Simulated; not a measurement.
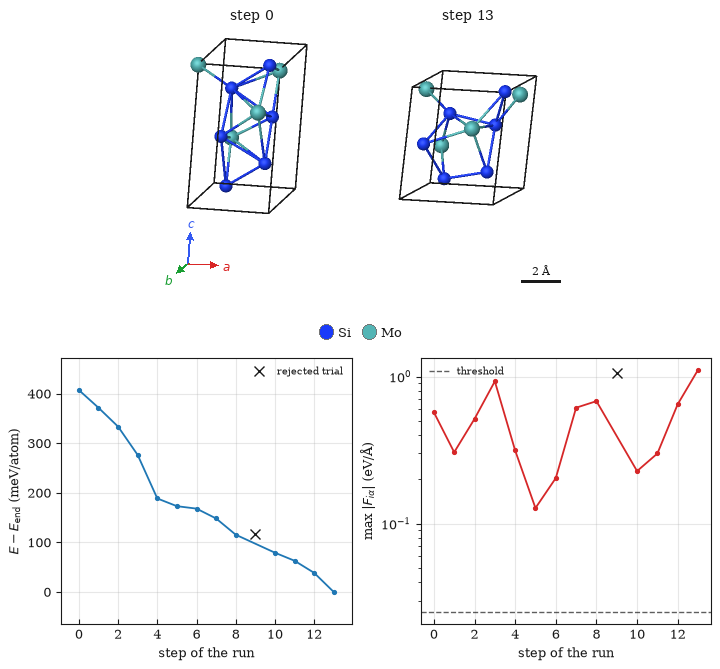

First and last geometry of a relaxation of solid Si$_{3}$Mo (a generated structure, set up in P1) (coarse preliminary run), with the history of the run. The picture is a ball-and-stick view of the cell of the calculation, reduced to other axes, seen from a free direction. Lengths and directions refer to the drawn axes.

Level of theory: DFT PBE, scalar-relativistic, plane waves, PAW.

Input file:
```yaml
crystal:
  lattice:
    - [-0.0848917215, -3.1197081527, -3.0332398231]
    - [-3.1184510178, -0.0701766698, -3.0479548749]
    - [3.0941658306, 3.1395681208, -6.0014478928]
  atoms:
    - { symbol: Si, position: [0.6077923915, 0.6414454035, 0.1161763844] }
    - { symbol: Si, position: [0.14118998, 0.1175471454, 0.6281097692] }
    - { symbol: Si, position: [0.2196998292, 0.272165767, 0.2472029263] }
    - { symbol: Si, position: [0.7442976985, 0.7535875236, 0.7498337518] }
    - { symbol: Si, position: [0.883336017, 0.8795183826, 0.3761421015] }
    - { symbol: Si, position: [0.3851215206, 0.3810112564, 0.8742796889] }
    - { symbol: Mo, position: [0.5254348669, 0.4639221647, 0.4961869378] }
    - { symbol: Mo, position: [0.9931276963, -0.0091976432, 0.0120684401] }
basis:
  ecutwfc: 420
kpoints:
  mp_grid: { grid: [6, 6, 6] }
hamiltonian:
  xc: pbe
scf:
  occupations: { method: gaussian, width: 0.2 }
  lower_state_search: "off"
output:
  forces: true
  stress: true
  eigenvalues: true
relax:
  adjacent_minimum: "off"
  f_tol: 0.025
  max_steps: 60
  cell: { stress_tol: 0.25 }
```

Launched with:
```bash
dft run input.yaml --threads 1 --pin off --max-ram 2560MiB --backend cpu --events-out ev --progress --plain --runs-dir out
```

> Read the history and describe the run.

The run was cut off at its time limit before the relaxation converged, so the last structure is only a point on the way. After 12 accepted moves (13 points after the start) the energy has fallen by 407 meV per atom. Largest force component: 0.57 eV/Å at the start, 1.1 eV/Å at the end. The pressure goes from −2.09 to 0.65 GPa. The line search rejected the trial step at point 9 of the run, counted from 0. The atom that moves furthest relative to the cell is Mo8 (0.78 Å roughly along [2 1 0]). Largest moves by element: Mo 0.78 Å, Si 0.76 Å. The drawn cell changes as follows: a 4.301 → 4.939 Å (+14.8 %), b 4.352 → 4.635 Å (+6.5 %), c 7.446 → 5.865 Å (−21.2 %), α 104.6° → 94.9°, β 90.5° → 88.7°, γ 119.5° → 121.5°; the volume changes by −1.7 %. Among the contacts that change: Si1–Si2 4.343 → 3.092 Å, Mo7–Mo8 4.154 → 3.034 Å, Si3–Mo8 2.952 → 4.050 Å, Si1–Si2 (another image) 4.137 → 3.088 Å. Near contacts open: Si1–Mo8 (2.66 → 3.56 Å), Si2–Mo7 (2.65 → 3.66 Å), Si5–Mo7 (2.67 → 3.60 Å), Si6–Mo8 (2.63 → 3.60 Å). Bond angles that change, for instance: Si4–Si1–Mo7 174.5° → 119.8°, Si3–Si2–Mo8 174.6° → 120.8°, Si3–Si5–Mo8 69.4° → 110.5°. The space group stays P1 (No. 1). Cost: 9.8 min on 1 thread of Intel(R) Xeon(R) Processor @ 2.70GHz, with other jobs on the host, peak memory 0.62 GiB.
